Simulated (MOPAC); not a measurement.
**CH3GaOS (SMILES O=[C](S)[GaH2]) at PM6**

What is the vertical ionisation energy of CH3GaOS at PM6? 

The results are computed with MOPAC 23.2.5.

4 further runs of the same task are left out: 4 set aside as unsound or not needed.

### Step 1. The system as given

CH3GaOS has 7 atoms, charge 0, and is taken as a singlet. SMILES: `O=[C](S)[GaH2]`. Geometry: optimised at PM6. This is one conformer, not always the lowest.

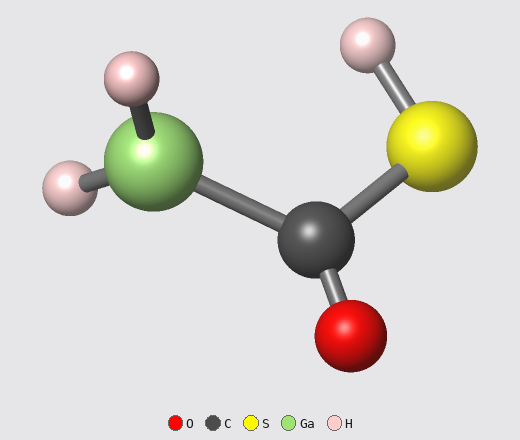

Viewed from a chosen angle; oxygen red, carbon dark grey, sulfur yellow, gallium green, hydrogen pink.

### Step 2. The harmonic vibrations at PM6

run.mop reads:

```
PM6 THERMO(298,398,100) FORCE AUX(PRECISION=6) T=10M THREADS=1
CH3GaOS

O     -0.109223 1    -1.696343 1     1.287097 1
C      0.155450 1    -0.760475 1     0.609942 1
S      1.938768 1    -0.394008 1     0.394953 1
Ga    -1.005088 1     0.490893 1    -0.331196 1
H      1.942683 1     0.685595 1    -0.419985 1
H     -1.401822 1     1.704647 1     0.440121 1
H     -1.325024 1     0.136542 1    -1.744468 1
```

Run with:

```
mopac run.mop
```

run.out:

```text
MOPAC v23.2.5
PM6 CALCULATION RESULTS
[...]
           Empirical Formula: C H3 O S Ga  =     7 atoms
      MOLECULAR POINT GROUP   :   Cs
[...]
 DIPOLE           X         Y         Z       TOTAL
 POINT-CHG.     3.700    -2.951     0.009     4.733
 HYBRID        -0.587     0.865    -0.000     1.046
 SUM            3.113    -2.086     0.008     3.747
          GRADIENT NORM =   0.08811
[...]
          ZERO POINT ENERGY      20.670 KCAL/MOL
[...]
 FREQUENCY           120.02         Ga4 -- H 6         +47.1% (232.4%)      0.1%
[...]
 FREQUENCY           123.16         C 2 -- S 3         +23.2% (412.3%)      2.2%
[...]
 FREQUENCY          1841.88         O 1 -- C 2         +48.0% ( 99.8%)     99.7%
[...]
 FREQUENCY          2367.54         Ga4 -- H 7         +49.9% ( 71.3%)     99.6%
[...]
 FREQUENCY          2386.72         Ga4 -- H 6         +50.0% ( 70.1%)     99.6%
[...]
 FREQUENCY          2676.65         S 3 -- H 5         +99.7% (100.0%)    100.0%
[...]
   TEMP. (K)   PARTITION FUNCTION   H.O.F.    ENTHALPY  HEAT CAPACITY ENTROPY
                                   KCAL/MOL   CAL/MOLE    CAL/K/MOL  CAL/K/MOL
 298.00  VIB.     0.1895D+02                  2218.4723    14.2345    13.2909
         ROT.     0.1865D+06                   888.2803     2.9808    27.0982
         INT.     0.3535D+07                  3106.7526    17.2153    40.3891
         TRA.     0.1480D+28                  1480.4672     4.9680    40.5620
         TOT.                      -28.485    4587.2198    22.1834    80.9511
 298.00  VIB.     0.1895D+02                  2218.4723    14.2345    13.2909
         ROT.     0.1865D+06                   888.2803     2.9808    27.0982
[...]
           FORCE CONSTANT IN CARTESIAN COORDINATES (Millidynes/A)
    ATOM   CHEMICAL       X               Y               Z
   NUMBER   SYMBOL  FORCE CONSTANT  FORCE CONSTANT  FORCE CONSTANT
      1       O       14.300372        0.755419        0.298972
      2       C       14.343208        3.706597        1.440913
      3       S        4.873842        2.854189        0.067365
      4      Ga        2.685659        3.059760        5.522132
      5       H        3.963418        0.531130        0.019628
      6       H        0.437784        0.487340        2.747863
      7       H        0.440134        0.497415        2.735438
[...]
 * JOB ENDED NORMALLY *
[...]
```

Wall time 0.14 s (1 thread of Intel Xeon Platinum 8375C at 2.90GHz (Ice Lake), shared host).

### Step 3. The doublet cation: the energy at PM6

job.mop reads:

```
PM6 UHF CHARGE=1 DOUBLET DISP 1SCF AUX(PRECISION=9) THREADS=1
PM6 energy

O -0.109223 1 -1.696343 1 1.287097 1
C 0.155450 1 -0.760475 1 0.609942 1
S 1.938768 1 -0.394008 1 0.394953 1
Ga -1.005088 1 0.490893 1 -0.331196 1
H 1.942683 1 0.685595 1 -0.419985 1
H -1.401822 1 1.704647 1 0.440121 1
H -1.325024 1 0.136542 1 -1.744468 1
```

Run with:

```
mopac job.mop
```

job.out:

```text
MOPAC v23.2.5
PM6 CALCULATION RESULTS
[...]
           Empirical Formula: C H3 O S Ga  =     7 atoms
      MOLECULAR POINT GROUP   :   Cs
[...]
     SCF FIELD WAS ACHIEVED
[...]
                              SUM =        186.19782 KCAL/MOL = FINAL HEAT OF FORMATION
          TOTAL ENERGY            =       -679.41168 EV
          ELECTRONIC ENERGY       =      -1764.24426 EV
          CORE-CORE REPULSION     =       1084.83258 EV
          COSMO AREA              =        118.29 SQUARE ANGSTROMS
          COSMO VOLUME            =        104.87 CUBIC ANGSTROMS
          IONIZATION POTENTIAL    =         14.943267 EV
          ALPHA SOMO LUMO (EV)    =        -15.075 -6.431
          BETA  SOMO LUMO (EV)    =        -14.943 -8.775
          NO. OF ALPHA ELECTRONS  =         11
          NO. OF BETA  ELECTRONS  =         10
          MOLECULAR WEIGHT        =        132.8291         POINT GROUP:  Cs
[...]
                             CARTESIAN COORDINATES
   1    O       -0.109223000    -1.696343000     1.287097000
   2    C        0.155450000    -0.760475000     0.609942000
   3    S        1.938768000    -0.394008000     0.394953000
   4   Ga       -1.005088000     0.490893000    -0.331196000
   5    H        1.942683000     0.685595000    -0.419985000
   6    H       -1.401822000     1.704647000     0.440121000
   7    H       -1.325024000     0.136542000    -1.744468000
           Empirical Formula: C H3 O S Ga  =     7 atoms
      MOLECULAR POINT GROUP   :   Cs
[...]
              NET ATOMIC CHARGES AND DIPOLE CONTRIBUTIONS
  ATOM NO.   TYPE          CHARGE      No. of ELECS.   s-Pop       p-Pop       d-Pop
    1          O          -0.149176        6.1492     1.85143     4.29775
    2          C           0.265505        3.7345     1.25053     2.48397
    3          S           0.406976        5.5930     1.90782     3.50858     0.17662
    4         Ga          -0.105707        3.1057     1.34114     1.76456
    5          H           0.190115        0.8099     0.80988
    6          H           0.196204        0.8038     0.80380
    7          H           0.196083        0.8039     0.80392
 DIPOLE           X         Y         Z       TOTAL
 POINT-CHG.     4.093     2.026    -1.385     4.772
 HYBRID         0.708    -1.049     0.773     1.483
 SUM            4.801     0.977    -0.613     4.938
[...]
                    (S**2)  =    0.793767
[...]
 * JOB ENDED NORMALLY *
[...]
```

Wall time 0.04 s (1 thread of Intel Xeon Platinum 8375C at 2.90GHz (Ice Lake), shared host).

### Step 4. Results

At PM6:

```
                                          quantity           value
                     run 2, PM6: heat of formation  -28.5 kcal/mol
            run 2, PM6: lowest harmonic wavenumber        120 cm⁻¹
           run 2, PM6: highest harmonic wavenumber       2677 cm⁻¹
                     run 2, PM6: zero-point energy     86.5 kJ/mol
                      doublet cation: total energy    -24.96792 Eh
        doublet cation: HOMO energy (over α and β)       -14.94 eV
        doublet cation: LUMO energy (over α and β)        -8.78 eV
                 doublet cation: heat of formation  186.2 kcal/mol
                              doublet cation: ⟨S²⟩           0.794
vertical ionisation energy (to the doublet cation)        9.310 eV
```

In words: Removing an electron at fixed nuclei costs 9.31 eV (215 kcal/mol). All 15 modes (run 2, PM6) are real, so the shape is a minimum at this level.
